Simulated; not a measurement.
# CH3BO: molecular dynamics

Aim: follow the molecule's vibrations and see whether its bonds hold. The start is relaxed first. Runs: 40 steps of 3 fs under a Langevin thermostat at 400 K; 166 steps of 0.5 fs under a Nosé-Hoover thermostat at 1000 K; 166 steps of 0.5 fs under a Langevin thermostat at 500 K. SMILES of the start: B1CO1.

Method: RKS PBE0/cc-pVDZ.

### Step 1. The starting structure

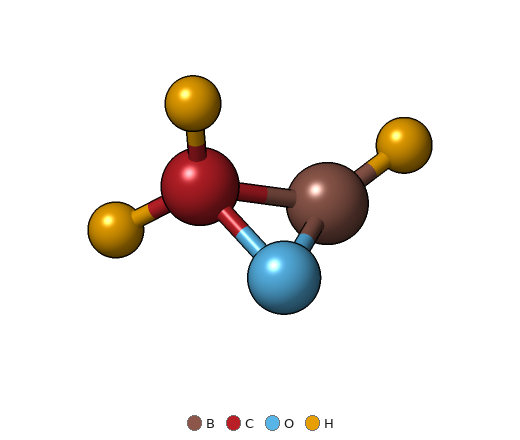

Start, viewed from a chosen angle; boron brown, carbon red, oxygen blue, hydrogen amber.

Structure file:

```xyz
6

B    -0.6465   -0.3800   -0.5733
C     0.5187    0.2016    0.2486
O    -0.5532    1.0461   -0.0390
H    -1.2616   -1.3144   -0.6534
H     1.4348    0.4561   -0.3468
H     0.5499   -0.0734    1.3176
```

### Step 2. Preparing the start

input.yaml

```yaml
crystal:
  periodic: [false, false, false]
  atoms:
    - { symbol: B, position_ang: [-0.6465, -0.38, -0.5733] }
    - { symbol: C, position_ang: [0.5187, 0.2016, 0.2486] }
    - { symbol: O, position_ang: [-0.5532, 1.0461, -0.039] }
    - { symbol: H, position_ang: [-1.2616, -1.3144, -0.6534] }
    - { symbol: H, position_ang: [1.4348, 0.4561, -0.3468] }
    - { symbol: H, position_ang: [0.5499, -0.0734, 1.3176] }
basis:
  gaussian: { orbitals: cc-pVDZ }
hamiltonian:
  xc: pbe0
relax:
  f_tol: 0.02
  max_steps: 40
scf:
  lower_state_search: "off"
```

The run is started by

```console
> dft run input.yaml --threads 1 --pin off --max-ram 2048MiB --backend cpu --events-out ev --progress --plain --runs-dir out
```

Standard output (excerpt; [...] marks lines left out):

```text
Warning: RAYON_NUM_THREADS=1 ignored (pool sized by the plan → 1); use --threads N
[...]
Functional definition: PBE0
[...]
597 factors; integrals over basis functions are off by at most 2.9e-4 eV
[...]
mean field -3802.98145188 eV, -139.7569906033 hartree, gradient 2.3e-6 eV, S^2 0.000000; 0 other end points of the search recorded, 0 dependent functions left out
[...]
reference -3802.98147159 eV, -139.7569913275 hartree; 11, 11 occupied and 46, 46 virtual orbitals, 597 factors
relax step   1: F+E_penalty+E_count = -3802.98145188 eV  Δ(F+E_penalty+E_count) = +0.000e0 eV  max|allowed force component| = 5.254e0 eV/Å  Δτ_max = 0.0000 Å  (14 SCF iters, accepted)
[...]
relax step   6: F+E_penalty+E_count = -3804.19391790 eV  Δ(F+E_penalty+E_count) = -2.142e-3 eV  max|allowed force component| = 2.992e-2 eV/Å  Δτ_max = 0.0089 Å  (19 SCF iters, accepted)
[...]
relax step   7: F+E_penalty+E_count = -3804.19399697 eV  Δ(F+E_penalty+E_count) = -7.907e-5 eV  max|allowed force component| = 1.540e-2 eV/Å  Δτ_max = 0.0043 Å  (13 SCF iters, accepted)
Total energy: -3804.19401755 eV, -139.8015515695 hartree
Atom 0 at    -0.661842    -0.422506    -0.390107 Å, force     0.001206     0.000633    -0.011006 eV/Å
Atom 1 at     0.581160     0.135794     0.276133 Å, force     0.015397     0.010904     0.008633 eV/Å
Atom 2 at    -0.669386     0.881017    -0.112733 Å, force    -0.006601    -0.003083     0.006156 eV/Å
Atom 3 at    -1.392750    -1.223948    -0.885079 Å, force    -0.000901     0.000134     0.002228 eV/Å
Atom 4 at     1.456453     0.462975    -0.295837 Å, force    -0.006298    -0.010816     0.003672 eV/Å
Atom 5 at     0.728465     0.102668     1.361323 Å, force    -0.002802     0.002228    -0.009683 eV/Å
Dipole moment:     0.154006    -0.194552     0.026028 e Å
Checks for a lower state left out: stability, starts, cluster_reference, orbital_swaps, neighbouring_geometries, increment
```

Wall time 8.3 s (1 thread of Arm Neoverse V1, shared host); peak memory 0.11 GiB.

The steps of the relaxation:

| step | energy from step 1 (eV) | largest force component (eV/Å) |
| --- | --- | --- |
| 1 | 0.0000 | 5.2540 |
| 2 | -0.9154 | 2.5377 |
| 3 | -1.0418 | 4.0510 |
| 4 | -1.1379 | 1.4901 |
| 5 | -1.2103 | 0.2416 |
| 6 | -1.2125 | 0.0299 |
| 7 | -1.2125 | 0.0154 |

Step 1 is the start.

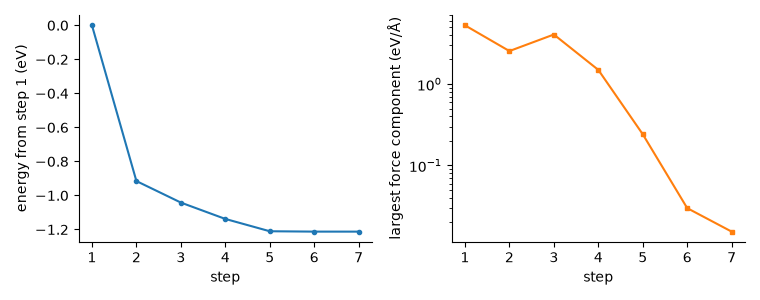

How energy and force went from step to step.

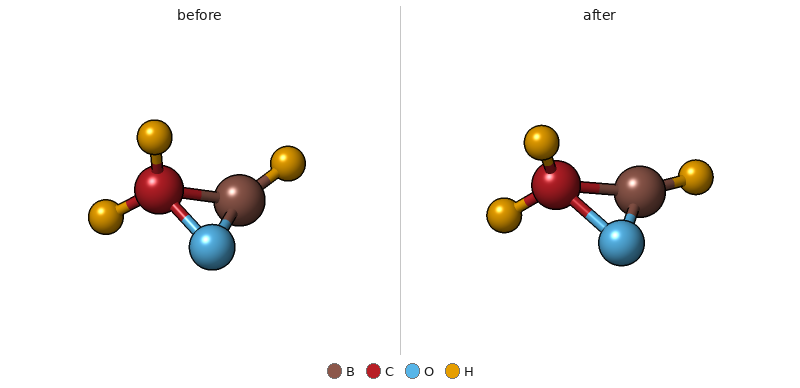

The structure before (left) and after (right), drawn at the same scale.

After: Bond lengths: B1–C2 1.517 Å, B1–O3 1.333 Å, C2–O3 1.507 Å, B1–H4 1.192 Å, C2–H5 1.096 Å, C2–H6 1.096 Å. Angles: B1–C2–O3 52.3°, B1–C2–H5 122.4°, B1–C2–H6 122.3°, O3–C2–H5 112.4°, O3–C2–H6 112.5°, H5–C2–H6 114.8°, C2–B1–O3 63.5°, C2–B1–H4 158.8°, O3–B1–H4 137.8°, B1–O3–C2 64.2°.

### Step 3. Run 1

40 steps of 3 fs under a Langevin thermostat at 400 K, from the relaxed start.

input.yaml

```yaml
crystal:
  periodic: [false, false, false]
  atoms:
    - { symbol: B, position_ang: [-0.661842, -0.422506, -0.390107] }
    - { symbol: C, position_ang: [0.58116, 0.135794, 0.276133] }
    - { symbol: O, position_ang: [-0.669386, 0.881017, -0.112733] }
    - { symbol: H, position_ang: [-1.39275, -1.223948, -0.885079] }
    - { symbol: H, position_ang: [1.456453, 0.462975, -0.295837] }
    - { symbol: H, position_ang: [0.728465, 0.102668, 1.361323] }
basis:
  gaussian: { orbitals: cc-pVDZ }
hamiltonian:
  xc: pbe0
md:
  timestep: 3.0
  n_steps: 40
  ensemble: nvt_langevin
  temperature: 400.0
  initial_velocities: maxwell_boltzmann
  seed: 263349
  friction: 0.01
scf:
  lower_state_search: "off"
```

The run is started by

```console
> dft run input.yaml --threads 1 --pin off --max-ram 2048MiB --backend cpu --events-out ev --progress --plain --runs-dir out
```

Standard output (excerpt; [...] marks lines left out):

```text
Warning: RAYON_NUM_THREADS=1 ignored (pool sized by the plan → 1); use --threads N
[...]
[... 1 set-up line as earlier in the session ...]
[...]
599 factors; integrals over basis functions are off by at most 2.9e-4 eV
[...]
mean field -3804.19399035 eV, -139.8015505699 hartree, gradient 6.2e-6 eV, S^2 0.000000; 0 other end points of the search recorded, 0 dependent functions left out
[...]
reference -3804.19401077 eV, -139.8015513204 hartree; 11, 11 occupied and 46, 46 virtual orbitals, 599 factors
md step     0: t =     0.00 fs  T =   333.3 K  F+E_penalty+E_count = -3804.19399035 eV  E_kin = 0.258520 eV  (12 SCF iters)
[...]
md step    10: t =    30.00 fs  T = 20600.2 K  F+E_penalty+E_count = -3796.73463259 eV  E_kin = 15.976687 eV  (26 SCF iters)
[...]
md step    20: t =    60.00 fs  T = 18385.4 K  F+E_penalty+E_count = -3791.15871770 eV  E_kin = 14.258962 eV  (24 SCF iters)
[...]
md step    39: t =   117.00 fs  T =  7084.9 K  F+E_penalty+E_count = -3792.14840557 eV  E_kin = 5.494745 eV  (23 SCF iters)
[...]
md step    40: t =   120.00 fs  T =  6292.7 K  F+E_penalty+E_count = -3792.03174096 eV  E_kin = 4.880404 eV  (24 SCF iters)
Total energy: -3792.03179078 eV, -139.3545979796 hartree
Atom 0 at    -1.733458    -0.153201    -0.729372 Å, force     3.529449     0.121023    -2.814348 eV/Å
Atom 1 at    -0.661749     0.029487    -1.981413 Å, force    -1.584901     0.173367     2.635064 eV/Å
Atom 2 at    -0.394069     0.358381    -0.659859 Å, force    -1.771501    -0.699172    -0.408204 eV/Å
Atom 3 at    -2.615395    -0.662689    -0.139006 Å, force    -0.173049     0.404783     0.587491 eV/Å
Atom 4 at    23.520386     8.806143    -6.911375 Å, force    -0.000349    -0.000096     0.000733 eV/Å
Atom 5 at     3.537205     3.261317    35.145144 Å, force     0.000350     0.000095    -0.000735 eV/Å
Dipole moment:    -0.327704    -0.034176     0.330266 e Å
Checks for a lower state left out: stability, starts, cluster_reference, orbital_swaps, neighbouring_geometries, increment
```

Run time: 34 s. Hardware: 1 thread of Arm Neoverse V1, shared host; peak memory 0.087 GiB.

### Step 4. The trajectory

The trajectory, every 2 steps (energies from step 0):

```csv
time (fs),T (K),potential energy change (meV/atom)
0.0,333,0.0
6.0,146,68.7
12.0,349,101.7
18.0,510,225.9
24.0,5527,534.5
30.0,20600,1243.2
36.0,31793,2097.9
42.0,28007,2078.1
48.0,24624,2170.3
54.0,21501,2121.1
60.0,18385,2172.5
66.0,16957,2048.1
72.0,15313,2034.2
78.0,13173,2142.8
84.0,12083,2109.6
90.0,10111,2130.3
96.0,10494,1981.6
102.0,8390,2140.5
108.0,8097,2083.6
114.0,6934,2083.2
120.0,6293,2027.0
```

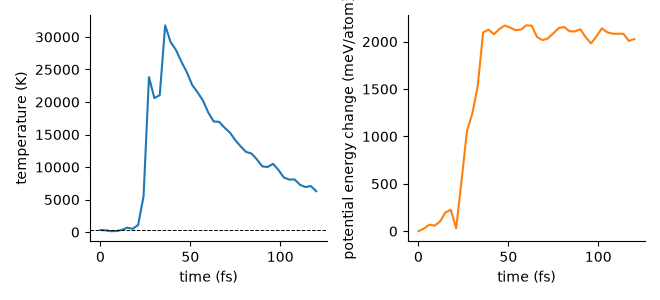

Time series of the run, each on its own scale. The dashed line is the set temperature.

Bonds that form or break, judged by distance (formed within 1.15 times the sum of covalent radii and held on average over 12 fs, broken when stretched by half; pairs already stretched at the start don't count as bonds):

| time (fs) | bond | event |
| --- | --- | --- |
| 27.0 | C2–H6 | breaks |
| 36.0 | C2–H5 | breaks |

Reading of run 1. The temperature runs away to 31793 K: the integration has become unstable, and nothing after that is physical.

### Step 5. Run 2

166 steps of 0.5 fs under a Nosé-Hoover thermostat at 1000 K, from the relaxed start.

input.yaml, as its differences from that of step 3:

```diff
@@ -14,9 +14,9 @@
 md:
-  timestep: 3.0
-  n_steps: 40
-  ensemble: nvt_langevin
-  temperature: 400.0
+  timestep: 0.5
+  n_steps: 166
+  ensemble: nvt_nose_hoover
+  temperature: 1000.0
   initial_velocities: maxwell_boltzmann
-  seed: 263349
-  friction: 0.01
+  seed: 275660
+  nose_hoover: { tau: 3.0, chain_length: 1 }
 scf:
```

The run is started by

```console
> dft run input.yaml --threads 1 --pin off --max-ram 2048MiB --backend cpu --events-out ev --progress --plain --runs-dir out
```

Standard output (excerpt; [...] marks lines left out):

```text
Warning: RAYON_NUM_THREADS=1 ignored (pool sized by the plan → 1); use --threads N
[...]
[... 1 set-up line as earlier in the session ...]
[...]
599 factors; integrals over basis functions are off by at most 2.9e-4 eV
[...]
mean field -3804.19399035 eV, -139.8015505699 hartree, gradient 6.2e-6 eV, S^2 0.000000; 0 other end points of the search recorded, 0 dependent functions left out
[...]
reference -3804.19401077 eV, -139.8015513204 hartree; 11, 11 occupied and 46, 46 virtual orbitals, 599 factors
md step     0: t =     0.00 fs  T =  1000.0 K  F+E_penalty+E_count = -3804.19399035 eV  E_kin = 0.517040 eV  conserved = -3803.67695035 eV  (12 SCF iters)
[...]
md step    21: t =    10.50 fs  T =  2777.1 K  F+E_penalty+E_count = -3803.51286564 eV  E_kin = 1.435856 eV  conserved = -3803.67443828 eV  (18 SCF iters)
[...]
md step    42: t =    21.00 fs  T =  1722.9 K  F+E_penalty+E_count = -3803.82461323 eV  E_kin = 0.890815 eV  conserved = -3803.67478761 eV  (18 SCF iters)
[...]
md step    63: t =    31.50 fs  T =  1364.1 K  F+E_penalty+E_count = -3804.05961495 eV  E_kin = 0.705318 eV  conserved = -3803.67613177 eV  (19 SCF iters)
[...]
md step    82: t =    41.00 fs  T =  1211.3 K  F+E_penalty+E_count = -3803.29124787 eV  E_kin = 0.626276 eV  conserved = -3803.67393808 eV  (18 SCF iters)
md step    83: t =    41.50 fs  T =  1529.9 K  F+E_penalty+E_count = -3803.32657854 eV  E_kin = 0.791041 eV  conserved = -3803.67497897 eV  (18 SCF iters)
```

### Step 6. The output, continued: dynamics from the start

Output, continued (excerpt; [...] marks lines left out):

```text
md step    84: t =    42.00 fs  T =  1797.6 K  F+E_penalty+E_count = -3803.33144843 eV  E_kin = 0.929427 eV  conserved = -3803.67527641 eV  (18 SCF iters)
[...]
md step   104: t =    52.00 fs  T =   945.7 K  F+E_penalty+E_count = -3803.79249832 eV  E_kin = 0.488947 eV  conserved = -3803.67451895 eV  (18 SCF iters)
[...]
md step   124: t =    62.00 fs  T =  1060.4 K  F+E_penalty+E_count = -3803.88705413 eV  E_kin = 0.548274 eV  conserved = -3803.67419923 eV  (18 SCF iters)
[...]
md step   144: t =    72.00 fs  T =   848.8 K  F+E_penalty+E_count = -3803.19594178 eV  E_kin = 0.438867 eV  conserved = -3803.67114662 eV  (18 SCF iters)
[...]
md step   164: t =    82.00 fs  T =   912.5 K  F+E_penalty+E_count = -3803.30192130 eV  E_kin = 0.471785 eV  conserved = -3803.67204753 eV  (19 SCF iters)
[...]
md step   165: t =    82.50 fs  T =   819.0 K  F+E_penalty+E_count = -3803.30220580 eV  E_kin = 0.423471 eV  conserved = -3803.67128674 eV  (19 SCF iters)
[...]
md step   166: t =    83.00 fs  T =   810.2 K  F+E_penalty+E_count = -3803.34032532 eV  E_kin = 0.418881 eV  conserved = -3803.67153982 eV  (19 SCF iters)
Total energy: -3803.34034603 eV, -139.7701797199 hartree
Atom 0 at    -0.722272    -0.424753    -0.394150 Å, force     3.531171     2.549629     2.133009 eV/Å
Atom 1 at     0.625440     0.136069     0.282510 Å, force    -3.839933    -1.225879    -2.521794 eV/Å
Atom 2 at    -0.690702     0.889023    -0.086712 Å, force    -0.092916    -0.957987    -0.890836 eV/Å
Atom 3 at    -0.882702    -1.293095    -1.101839 Å, force    -1.536202    -1.285238    -0.999788 eV/Å
Atom 4 at     1.388527     0.234656    -0.450511 Å, force     1.116569     0.795459    -0.466552 eV/Å
Atom 5 at     0.745106     0.293877     1.287133 Å, force     0.821310     0.124017     2.745960 eV/Å
Dipole moment:     0.089642    -0.243841    -0.000822 e Å
Checks for a lower state left out: stability, starts, cluster_reference, orbital_swaps, neighbouring_geometries, increment
```

Wall time 2.5 min (1 thread of Arm Neoverse V1, shared host); peak memory 0.085 GiB.

### Step 7. The trajectory

The trajectory, every 7 steps (energies from step 0):

```
time (fs)  T (K)  potential energy change (meV/atom)  conserved energy change (meV/atom)
      0.0   1000                                 0.0                                0.00
      3.5    497                                52.7                                0.31
      7.0    709                                93.0                                0.42
     10.5   2777                               113.5                                0.42
     14.0    196                               231.6                                1.00
     17.5   1066                               170.9                                0.71
     21.0   1723                                61.6                                0.36
     24.5    363                                51.8                                0.26
     28.0    531                                29.7                                0.18
     31.5   1364                                22.4                                0.14
     35.0    887                                93.1                                0.45
     38.5    609                               145.1                                0.55
     42.0   1798                               143.8                                0.28
     45.5    974                               227.6                                1.37
     49.0   1314                               128.0                                0.48
     52.5    940                                53.6                                0.24
     56.0    478                                35.8                                0.27
     59.5    797                                24.5                                0.08
     63.0   1309                                54.9                                0.26
     66.5    913                               125.1                                0.63
     70.0   1063                               131.2                                0.17
     73.5   1138                               156.5                                0.38
     77.0    918                               194.3                                1.12
     80.5   1422                               136.3                                0.33
     83.0    810                               142.3                                0.90
```

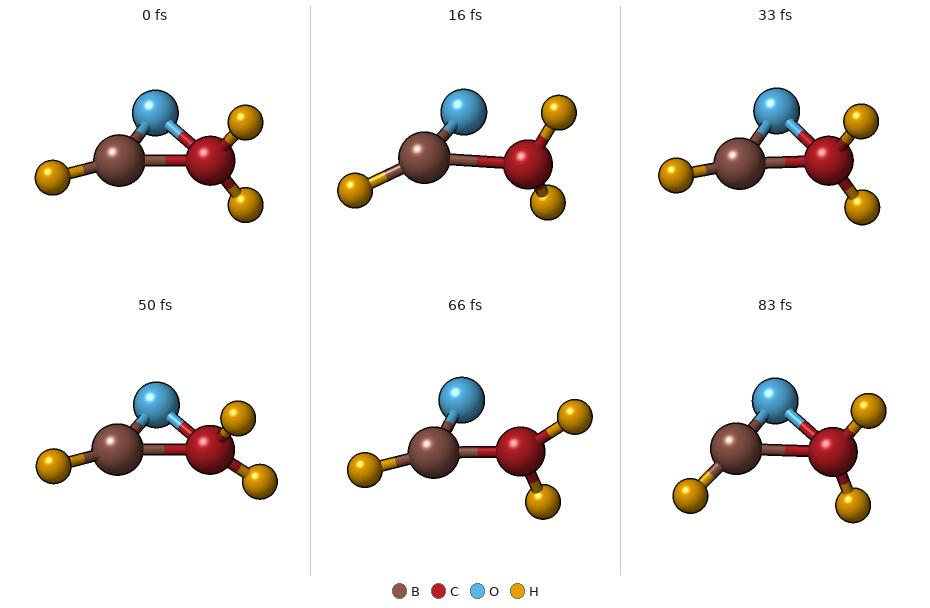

The system at six times, viewed from a free direction. Sticks join atoms within a bonding distance in each frame.

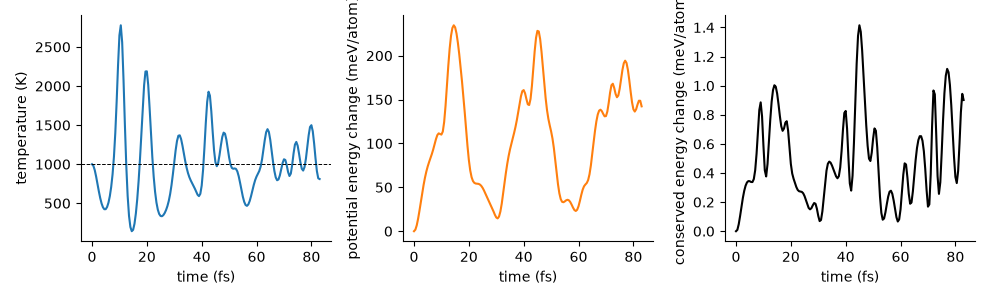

Traces against time; each panel has its own scale. The dashed line is the set temperature.

### Step 8. Snapshots as a file

Extended XYZ, with forces in eV/Å:

```xyz
6
time_fs=10.5 T=2777 dE=0.6811
B    -0.751   -0.427   -0.383    3.566    2.831    1.219
C     0.673    0.094    0.314   -2.342    1.380   -1.612
O    -0.684    0.876   -0.131   -0.055   -1.192    0.435
H    -1.318   -1.079   -1.128   -1.004   -1.284   -0.515
H     1.402    0.691   -0.290   -0.032   -1.154    0.178
H     0.802    0.353    1.367   -0.132   -0.581    0.296
6
time_fs=21.0 T=1723 dE=0.3694
B    -0.704   -0.389   -0.386    2.763    0.198    1.253
C     0.659    0.099    0.309   -2.019    0.226   -1.449
O    -0.710    0.870   -0.129    1.038    1.502    0.659
H    -1.320   -1.082   -1.019   -1.283   -1.625   -0.930
H     1.491    0.420   -0.363   -0.510   -0.068    0.559
H     0.790    0.263    1.383    0.011   -0.233   -0.093
6
time_fs=31.0 T=1297 dE=0.1000
B    -0.630   -0.435   -0.396   -0.732    1.691    0.497
C     0.574    0.117    0.271    0.406    0.539   -0.095
O    -0.688    0.911   -0.107    0.843   -1.885   -0.327
H    -1.363   -1.229   -0.823   -0.451   -0.569   -0.439
H     1.469    0.375   -0.308   -0.091    0.240    0.031
H     0.730    0.073    1.345    0.025   -0.017    0.332
6
time_fs=41.5 T=1530 dE=0.8674
B    -0.649   -0.518   -0.415   -0.171    2.785    0.352
C     0.494    0.189    0.245    2.993   -1.720   -0.415
O    -0.601    0.929   -0.083   -4.030   -1.776   -1.169
H    -1.383   -1.449   -0.682    0.214    0.790   -0.200
H     1.393    0.594   -0.218    0.598   -0.485   -0.070
H     0.605   -0.171    1.247    0.396    0.407    1.502
6
time_fs=52.0 T=946 dE=0.4015
B    -0.694   -0.405   -0.404    1.094   -3.038   -0.371
C     0.593    0.175    0.256   -0.581   -1.323   -0.604
O    -0.655    0.846   -0.110   -1.076    3.076    0.177
H    -1.397   -1.370   -0.733    0.379    1.114    0.010
H     1.541    0.585   -0.050    0.208    0.315   -1.180
H     0.637    0.021    1.295   -0.025   -0.145    1.968
6
time_fs=62.0 T=1060 dE=0.3069
B    -0.621   -0.426   -0.389   -1.888    0.517   -0.322
C     0.628    0.106    0.297   -2.214    0.634   -2.094
O    -0.722    0.895   -0.122    1.177   -1.744    0.164
H    -1.476   -1.179   -0.919    1.215    0.450    0.566
H     1.365    0.514   -0.355    1.230    0.210   -0.237
H     0.734    0.181    1.333    0.479   -0.067    1.923
6
time_fs=72.5 T=880 dE=1.0083
B    -0.606   -0.391   -0.363   -1.692   -1.505   -1.081
C     0.595    0.093    0.326   -1.689   -0.363   -3.553
O    -0.753    0.897   -0.125    1.511    0.314    0.772
H    -1.106   -1.135   -1.196    0.045    0.085    0.787
H     1.310    0.145   -0.466    0.950    0.736   -1.197
H     1.139    0.251    1.153    0.874    0.734    4.271
6
time_fs=83.0 T=810 dE=0.8537
B    -0.722   -0.425   -0.394    3.531    2.550    2.133
C     0.625    0.136    0.282   -3.840   -1.226   -2.522
O    -0.691    0.889   -0.087   -0.093   -0.958   -0.891
H    -0.883   -1.293   -1.102   -1.536   -1.285   -1.000
H     1.389    0.235   -0.451    1.117    0.795   -0.467
H     0.745    0.294    1.287    0.821    0.124    2.746
```

Reading of run 2. Against a set 1000 K the second half averages 1059 K with a spread of 307 K. A thermostat time of 3 fs is as short as the fastest vibrations or shorter, so the thermostat can drive swings of its own. The conserved energy strays from its start by at most 1.42 meV/atom, 1.6 % of the mean kinetic energy, which is good for a step of 0.5 fs. No bond forms or breaks.

### Step 9. Run 3

166 steps of 0.5 fs under a Langevin thermostat at 500 K, starting from the last frame of an earlier run, with new velocities.

input.yaml

```yaml
crystal:
  periodic: [false, false, false]
  atoms:
    - { symbol: B, position_ang: [-0.722272, -0.424753, -0.39415] }
    - { symbol: C, position_ang: [0.62544, 0.136069, 0.28251] }
    - { symbol: O, position_ang: [-0.690702, 0.889023, -0.086712] }
    - { symbol: H, position_ang: [-0.882702, -1.293095, -1.101839] }
    - { symbol: H, position_ang: [1.388527, 0.234656, -0.450511] }
    - { symbol: H, position_ang: [0.745106, 0.293877, 1.287133] }
basis:
  gaussian: { orbitals: cc-pVDZ }
hamiltonian:
  xc: pbe0
md:
  timestep: 0.5
  n_steps: 166
  ensemble: nvt_langevin
  temperature: 500.0
  initial_velocities: maxwell_boltzmann
  seed: 577814
  friction: 0.005
scf:
  lower_state_search: "off"
```

The run is started by

```console
> dft run input.yaml --threads 1 --pin off --max-ram 2048MiB --backend cpu --events-out ev --progress --plain --runs-dir out
```

Standard output (excerpt; [...] marks lines left out):

```text
Warning: RAYON_NUM_THREADS=1 ignored (pool sized by the plan → 1); use --threads N
[...]
[... 1 set-up line as earlier in the session ...]
[...]
596 factors; integrals over basis functions are off by at most 3.0e-4 eV
[...]
mean field -3803.34032392 eV, -139.7701789073 hartree, gradient 9.9e-6 eV, S^2 0.000000; 0 other end points of the search recorded, 0 dependent functions left out
[...]
reference -3803.34034417 eV, -139.7701796515 hartree; 11, 11 occupied and 46, 46 virtual orbitals, 596 factors
md step     0: t =     0.00 fs  T =   416.7 K  F+E_penalty+E_count = -3803.34032392 eV  E_kin = 0.323150 eV  (12 SCF iters)
[...]
md step    21: t =    10.50 fs  T =  1014.4 K  F+E_penalty+E_count = -3803.85525553 eV  E_kin = 0.786763 eV  (19 SCF iters)
[...]
md step    42: t =    21.00 fs  T =   658.0 K  F+E_penalty+E_count = -3803.61443652 eV  E_kin = 0.510315 eV  (19 SCF iters)
[...]
md step    63: t =    31.50 fs  T =   539.2 K  F+E_penalty+E_count = -3803.50220744 eV  E_kin = 0.418211 eV  (19 SCF iters)
[...]
md step    82: t =    41.00 fs  T =  1002.9 K  F+E_penalty+E_count = -3803.98724049 eV  E_kin = 0.777824 eV  (18 SCF iters)
md step    83: t =    41.50 fs  T =   933.1 K  F+E_penalty+E_count = -3803.95461144 eV  E_kin = 0.723671 eV  (18 SCF iters)
```

(Continued in part 2 of 2.)
